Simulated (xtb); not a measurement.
**Molecular dynamics of Si3H6O**

The run: molecular dynamics of Si3H6O, SMILES O[SiH]1[SiH2][SiH2]1. Method and program: GFN1-xTB (xtb 6.7.1 later snapshot).

The starting geometry was optimised with GFN1-xTB.

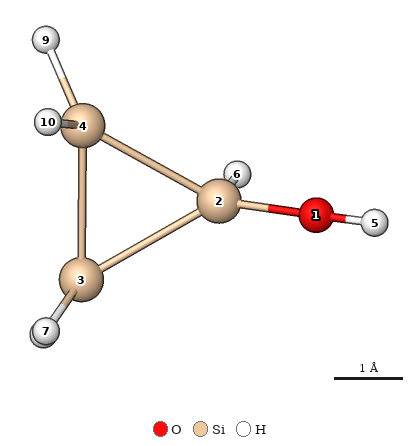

*The structure as given in the input (ball-and-stick view, seen at a tilt; atoms are numbered from 1 in the order of the input).*

Bond lengths as drawn: H–O 0.95 Å, H–Si 1.47 Å, O–Si 1.62 Å and Si–Si 2.36 to 2.38 Å.

Input file (input.xyz)
```
10

O     -1.57823700     0.85675300    -1.78099200
Si    -0.91125500     0.36446800    -0.39327000
Si     0.36291900    -1.46250100     0.39049800
Si     1.05679000     0.76690800     0.84742200
H     -2.00362400     1.15295700    -2.57631300
H     -1.96769500     0.48323700     0.62862400
H      1.40176400    -2.06821700    -0.46205700
H     -0.01805400    -2.66130600     1.15773700
H      1.31288800     1.60560700     2.03142300
H      2.34449500     0.96208400     0.15692800
```

File input.inp
```
$md
   temp=300
   time=0.2
   step=0.25
   dump=20
   hmass=1
   shake=0
   nvt=false
$end
```

Launch command:
```bash
xtb input.xyz -I input.inp --gfn 1 --md --uhf 0 --parallel 1 | tee xtb.out
```

What the program printed
```
* xtb version 6.7.1
   ID    Z sym.   atoms
    1    8 O      1
    2   14 Si     2-4
    3    1 H      5-10

           -------------------------------------------------
          |                Calculation Setup                |
           -------------------------------------------------

          program call               : xtb input.xyz -I input.inp --gfn 1 --md --uhf 0 --parallel 1
          coordinate file            : input.xyz
          omp threads                :                     1

           -------------------------------------------------
          |                 G F N 1 - x T B                 |
           -------------------------------------------------

      * Hamiltonian:
        H0-scaling (s, p, d)           1.850000    2.250000    2.000000
        zeta-weighting                 0.000000
      * Dispersion:
        s8                             2.400000
        a1                             0.630000
        a2                             5.000000
        s9                             0.000000
      * Repulsion:
        kExp                           1.500000
        rExp                           1.000000
      * Coulomb:
        alpha                          2.000000
        third order                    atomic
        anisotropic                    false
      * Halogen bond correction:
        rad-scale                      1.300000
        damping                        0.440000

          ...................................................
          :                      SETUP                      :
          :.................................................:
          :  # basis functions                  46          :
          :  # atomic orbitals                  43          :
          :  # shells                           23          :
          :  # electrons                        24          :
          :  # halogen bonds                     0          :
          :  max. iterations                   250          :
          :  Hamiltonian                  GFN1-xTB          :
          :  restarted?                      false          :
          :  GBSA solvation                  false          :
          :  PC potential                    false          :
          :  electronic temp.          300.0000000     K    :
          :  accuracy                    1.0000000          :
          :  -> integral cutoff          0.2500000E+02      :
          :  -> integral neglect         0.1000000E-07      :
          :  -> SCF convergence          0.1000000E-05 Eh   :
          :  -> wf. convergence          0.2000000E-04 e    :
          :  Broyden damping             0.4000000          :
          :  net charge                          0          :
          :  unpaired electrons                  0          :
          ...................................................

 iter      E             dE          RMSdq      gap      omega  full diag
   1    -13.5719268 -0.135719E+02  0.594E+00    2.83       0.0  T
   2    -13.5928236 -0.208967E-01  0.343E+00    2.78       1.0  T
   3    -13.5937297 -0.906184E-03  0.485E-01    2.73       1.0  T
   4    -13.5943614 -0.631679E-03  0.143E-01    2.75       1.0  T
   5    -13.5944407 -0.792498E-04  0.491E-02    2.76       1.0  T
   6    -13.5944655 -0.248153E-04  0.142E-02    2.76       2.2  T
   7    -13.5944658 -0.362917E-06  0.210E-03    2.76      15.1  T
   8    -13.5944659 -0.124256E-07  0.461E-04    2.76      68.6  T
   9    -13.5944659 -0.136162E-08  0.250E-05    2.76    1264.7  T
  10    -13.5944659 -0.652456E-11  0.479E-06    2.76    6608.4  T

   *** convergence criteria satisfied after 10 iterations ***

         #    Occupation            Energy/Eh            Energy/eV
      -------------------------------------------------------------
         1        2.0000           -0.7840931             -21.3363
       ...           ...                  ...                  ...
         6        2.0000           -0.5592482             -15.2179
         7        2.0000           -0.5277449             -14.3607
         8        2.0000           -0.4635066             -12.6127
         9        2.0000           -0.4564616             -12.4210
        10        2.0000           -0.4387938             -11.9402
        11        2.0000           -0.3746067             -10.1936
        12        2.0000           -0.3721510             -10.1267 (HOMO)
        13                         -0.2708574              -7.3704 (LUMO)
        14                         -0.2273761              -6.1872
        15                         -0.2175157              -5.9189
        16                         -0.1821499              -4.9566
        17                         -0.1619584              -4.4071
       ...                                ...                  ...
        43                          2.1949349              59.7272
      -------------------------------------------------------------
                  HL-Gap            0.1012936 Eh            2.7563 eV
             Fermi-level           -0.3215042 Eh           -8.7486 eV

 SCC (total)                   0 d,  0 h,  0 min,  0.010 sec
 SCC setup                      ...        0 min,  0.000 sec (  0.790%)
 Dispersion                     ...        0 min,  0.000 sec (  0.386%)
 classical contributions        ...        0 min,  0.000 sec (  0.085%)
 integral evaluation            ...        0 min,  0.002 sec ( 23.125%)
 iterations                     ...        0 min,  0.003 sec ( 34.420%)
 molecular gradient             ...        0 min,  0.004 sec ( 39.462%)
 printout                       ...        0 min,  0.000 sec (  1.591%)

         :::::::::::::::::::::::::::::::::::::::::::::::::::::
         ::                     SUMMARY                     ::
         :::::::::::::::::::::::::::::::::::::::::::::::::::::
         :: total energy             -13.494546567170 Eh    ::
         :: gradient norm              0.000053266570 Eh/a0 ::
         :: HOMO-LUMO gap              2.756339155193 eV    ::
         ::.................................................::
         :: SCC energy               -13.594465862521 Eh    ::
         :: -> electrostatic           0.036924005232 Eh    ::
         :: repulsion energy           0.103570474981 Eh    ::
         :: dispersion energy         -0.003651179629 Eh    ::
         :: halogen bond corr.         0.000000000000 Eh    ::
         :: add. restraining           0.000000000000 Eh    ::
         :: total charge              -0.000000000000 e     ::
         :::::::::::::::::::::::::::::::::::::::::::::::::::::

           -------------------------------------------------
          |                Property Printout                |
           -------------------------------------------------

    * Orbital Energies and Occupations

         #    Occupation            Energy/Eh            Energy/eV
      -------------------------------------------------------------
         1        2.0000           -0.7840931             -21.3363
         2        2.0000           -0.6576304             -17.8950
         3        2.0000           -0.6312700             -17.1777
         4        2.0000           -0.5858267             -15.9412
         5        2.0000           -0.5611957             -15.2709
         6        2.0000           -0.5592482             -15.2179
         7        2.0000           -0.5277449             -14.3607
         8        2.0000           -0.4635066             -12.6127
         9        2.0000           -0.4564616             -12.4210
        10        2.0000           -0.4387938             -11.9402
        11        2.0000           -0.3746067             -10.1936
        12        2.0000           -0.3721510             -10.1267 (HOMO)
        13                         -0.2708574              -7.3704 (LUMO)
        14                         -0.2273761              -6.1872
        15                         -0.2175157              -5.9189
        16                         -0.1821499              -4.9566
        17                         -0.1619584              -4.4071
        18                         -0.1595382              -4.3413
        19                         -0.1554749              -4.2307
        20                         -0.1332820              -3.6268
        21                         -0.1097847              -2.9874
        22                         -0.0713361              -1.9412
        23                         -0.0560947              -1.5264
       ...                                ...                  ...
        43                          2.1949349              59.7272
      -------------------------------------------------------------
                  HL-Gap            0.1012936 Eh            2.7563 eV
             Fermi-level           -0.3215042 Eh           -8.7486 eV

  Mulliken/CM5 charges         n(s)   n(p)   n(d)
     1     -0.49174 -0.66922   1.630  4.862  0.000
     2      0.27503  0.18714   1.196  1.683  0.846
     3      0.09437 -0.07261   1.367  2.039  0.500
     4      0.09410 -0.07288   1.367  2.039  0.500
     5      0.37069  0.54783   0.629  0.000  0.000
     6     -0.06439  0.02456   1.064  0.000  0.000
     7     -0.07072  0.01311   1.071  0.000  0.000
     8     -0.06832  0.01447   1.068  0.000  0.000
     9     -0.06829  0.01451   1.068  0.000  0.000
    10     -0.07074  0.01309   1.071  0.000  0.000

Wiberg/Mayer (AO) data.
largest (>0.10) Wiberg bond orders for each atom

 ---------------------------------------------------------------------------
     #   Z sym  total        # sym  WBO       # sym  WBO       # sym  WBO
 ---------------------------------------------------------------------------
     1   8      2.309 --     2      1.439     5      0.830
     2  14      4.551 --     1      1.439     4      1.047     3      1.047
                             6      0.862
     3  14      4.085 --     4      1.069     2      1.047     8      0.901
                             7      0.898
     4  14      4.085 --     3      1.069     2      1.047     9      0.901
                            10      0.898
     5   1      0.864 --     1      0.830
     6   1      0.992 --     2      0.862
     7   1      0.991 --     3      0.898
     8   1      0.992 --     3      0.901
     9   1      0.992 --     4      0.901
    10   1      0.991 --     4      0.898
 ---------------------------------------------------------------------------

Topologies differ in total number of bonds
Writing topology from bond orders to xtbtopo.mol

 dipole moment from electron density (au)
     X       Y       Z
  -0.7466   0.3934  -0.7819  total (Debye):    2.924

           -------------------------------------------------
          | TOTAL ENERGY              -13.494546567170 Eh   |
          | GRADIENT NORM               0.000053266570 Eh/α |
          | HOMO-LUMO GAP               2.756339155193 eV   |
           -------------------------------------------------
           -------------------------------------------------
          |               Molecular Dynamics                |
           -------------------------------------------------
 trajectories on xtb.trj or xtb.trj.<n>

 MD time /ps        :    0.20
 dt /fs             :    0.25
 SCC accuracy       :    2.00
 temperature /K     :  300.00
 max steps          :   800
 block length (av.) :  5000
 dumpstep(trj) /fs  :   20.00    80
 dumpstep(coords)/fs: 1000.00  4000
 H atoms mass (amu) :     1
 # deg. of freedom  :    30
 SHAKE off
         time (ps)    <Epot>      Ekin   <T>   T     Etot       error
      0    0.00      0.00000   0.0798    0.    0.   -13.41474   -0.0000
    200    0.05    -13.39025   0.0416  770.  876.   -13.42198    0.0016
    400    0.10    -13.42530   0.0171  806.  361.   -13.42103    0.0006
    600    0.15    -13.43656   0.0318  809.  670.   -13.41999   -0.0005
 average properties
 Epot               :  -13.441061671822066
 Epot (accurate SCC):  -13.457590782474419
 Ekin               :   3.7341046147778216E-002
 Etot               :  -13.403720625674289
 T                  :   786.09205917403995
 normal exit of md()

------------------------------------------------------------------------
------------------------------------------------------------------------
 total:
 *  cpu-time:     0 d,  0 h,  0 min,  6.591 sec
 * ratio c/w:     1.000 speedup
 SCF:
 *  cpu-time:     0 d,  0 h,  0 min,  0.010 sec
 * ratio c/w:     1.000 speedup
 MD:
 *  cpu-time:     0 d,  0 h,  0 min,  6.574 sec
 * ratio c/w:     1.000 speedup
```

Standard error
```
normal termination of xtb
```

Trajectory as extended XYZ (Å, eV, eV/Å), 10 frames, from step=0 to step=9
```
10
Properties=species:S:1:pos:R:3 step=0 time_fs=0.0 energy=-367.20532
O    -1.5782    0.8568   -1.7810
Si   -0.9113    0.3645   -0.3933
Si    0.3629   -1.4625    0.3905
Si    1.0568    0.7669    0.8474
H    -2.0036    1.1530   -2.5763
H    -1.9677    0.4832    0.6286
H     1.4018   -2.0682   -0.4621
H    -0.0181   -2.6613    1.1577
H     1.3129    1.6056    2.0314
H     2.3445    0.9621    0.1569
10
Properties=species:S:1:pos:R:3 step=1 time_fs=20.0 energy=-365.78121
O    -1.6079    0.9401   -1.7212
Si   -0.8992    0.3112   -0.3792
Si    0.3145   -1.4912    0.4236
Si    1.0573    0.7675    0.7808
H    -1.0599    1.3198   -2.4642
H    -2.1547    0.2153    0.4168
H     1.6453   -1.2835   -0.4334
H     0.5793   -2.7105    0.8915
H     0.9470    2.1541    1.2048
H     2.5667    0.6860    0.8586
10
Properties=species:S:1:pos:R:3 step=2 time_fs=40.0 energy=-366.34480
O    -1.5167    1.0621   -1.7563
Si   -0.9893    0.2254   -0.4370
Si    0.3528   -1.5454    0.4884
Si    1.0801    0.8225    0.8069
H    -1.8624    1.3507   -2.6507
H    -1.6562    0.9076    0.7595
H     1.4569   -1.4144   -0.7050
H     0.4828   -2.9640    0.6347
H     0.9039    1.9935    1.7216
H     2.5513    0.9448    0.3476
10
Properties=species:S:1:pos:R:3 step=3 time_fs=60.0 energy=-366.19349
O    -1.4716    1.0675   -1.8001
Si   -0.9621    0.2424   -0.4415
Si    0.4192   -1.5002    0.4970
Si    1.0286    0.8235    0.7765
H    -2.3893    1.2854   -1.8595
H    -2.1731    0.5092    0.4413
H     1.1098   -2.1487   -0.7584
H    -0.3953   -2.7764    1.0326
H     1.3972    0.9239    2.2745
H     2.4224    1.1615    0.4157
10
Properties=species:S:1:pos:R:3 step=4 time_fs=80.0 energy=-366.50935
O    -1.5217    0.9920   -1.7466
Si   -0.9237    0.2940   -0.4192
Si    0.4445   -1.4444    0.3707
Si    0.9944    0.7389    0.8214
H    -1.7622    1.5860   -2.4035
H    -2.0055    0.0433    0.5337
H     1.0159   -2.7548    0.1983
H    -0.5393   -1.8127    1.7486
H     1.2305    1.1656    2.2732
H     2.0086    1.2951    0.0006
10
Properties=species:S:1:pos:R:3 step=5 time_fs=100.0 energy=-365.67077
O    -1.5812    0.9853   -1.7571
Si   -0.9736    0.3297   -0.3716
Si    0.4784   -1.5014    0.2595
Si    1.0473    0.7139    0.9256
H    -1.0638    0.9938   -2.5534
H    -2.3547    0.2892    0.0624
H     0.9507   -2.6478    0.8984
H    -0.6493   -1.1431    1.6005
H     1.1391    2.0599    1.5349
H     1.8422    1.3778   -0.1657
10
Properties=species:S:1:pos:R:3 step=6 time_fs=120.0 energy=-366.17291
O    -1.4207    0.8965   -1.8570
Si   -1.1178    0.4087   -0.3114
Si    0.4982   -1.4964    0.2932
Si    1.0839    0.7476    0.8951
H    -1.7496    1.3776   -2.6786
H    -2.3085   -0.0943    0.3891
H     1.2109   -2.7776    0.5550
H    -0.8945   -2.0425    1.0622
H     1.3745    1.5647    2.0526
H     2.1242    1.0212   -0.1866
10
Properties=species:S:1:pos:R:3 step=7 time_fs=140.0 energy=-366.46674
O    -1.3282    0.8518   -1.8521
Si   -1.0477    0.4037   -0.3185
Si    0.4371   -1.4281    0.3619
Si    0.9900    0.6882    0.8515
H    -2.1163    1.3278   -2.2330
H    -2.3783    0.4781    0.4134
H     1.3567   -2.0699   -0.7484
H     0.0483   -2.4325    1.3874
H     1.8305    1.0474    1.9773
H     1.9237    1.3034   -0.1872
10
Properties=species:S:1:pos:R:3 step=8 time_fs=160.0 energy=-366.31960
O    -1.3550    0.8636   -1.7961
Si   -0.9842    0.3445   -0.2928
Si    0.3529   -1.4647    0.3529
Si    0.9839    0.7592    0.8551
H    -1.2967    0.9616   -2.7305
H    -2.1113    0.9447    0.4900
H     0.8806   -1.7591   -1.1166
H     0.8795   -2.6482    0.7239
H     1.4804    1.6954    1.9431
H     2.0168    0.9657   -0.1650
10
Properties=species:S:1:pos:R:3 step=9 time_fs=180.0 energy=-365.90977
O    -1.3573    0.8243   -1.8116
Si   -1.0702    0.3653   -0.2576
Si    0.3264   -1.5497    0.3123
Si    1.0967    0.8426    0.8367
H    -0.7846    0.7467   -2.5190
H    -2.2910    0.4229    0.5270
H     1.3922   -1.0737   -0.7307
H     0.1043   -2.9490    0.4281
H     0.9569    2.1162    1.6909
H     2.4970    0.9879    0.6670
```

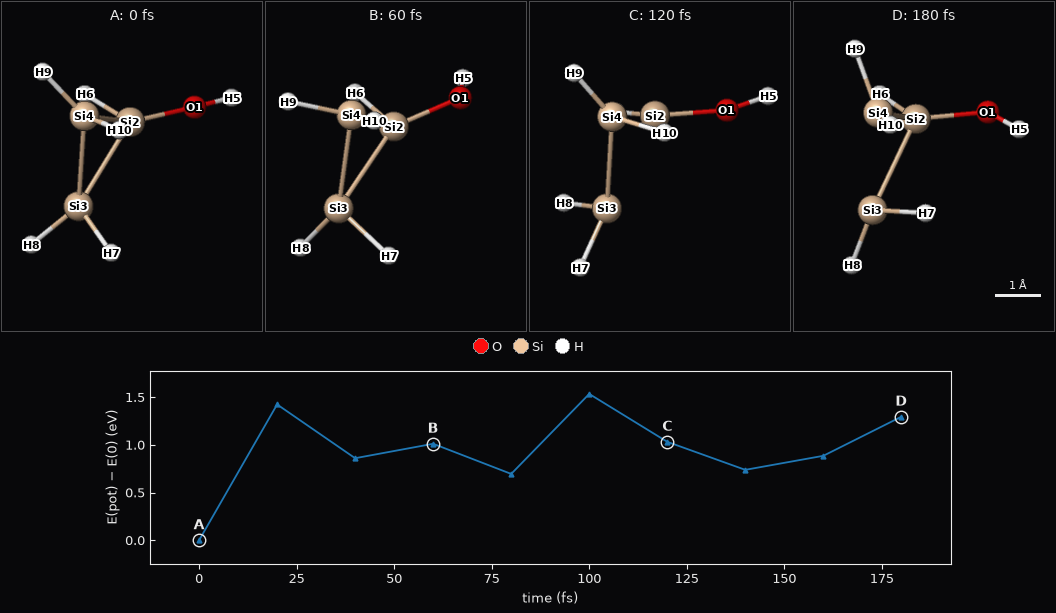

*Frames of the molecular dynamics (ball-and-stick, seen at a tilt) above the curves, on which the letters mark them.*

The trajectory kept here has 10 frames over 180 fs. The potential energy ends 1.296 eV above its first value. After an unweighted best fit of the last frame on the first, the root-mean-square displacement is 0.57 Å, and H5 has moved furthest (1.05 Å).

Summary

```tsv
quantity	value
outcome	finished
trajectory	10 frames kept, 180 fs
electrons treated	24
potential energy (first step)	−13.494547 hartree
dispersion energy (first step)	−0.003651 hartree
basis functions (first step)	46
hardware	1 thread of Arm Neoverse V1, 24 GiB of memory available, shared host
wall time	6.6 s
peak memory	0.073 GiB
```

Settings noted for this run: method = gfn1-xtb; task = md; geo = {"prev": "A"}; x = {"md_temperature": 300, "md_time": 0.2, "time_step": 0.25, "md_dump": 20, "hydrogen_mass": 1, "shake": 0, "nvt": "false"}. So short a trajectory is not equilibrated.
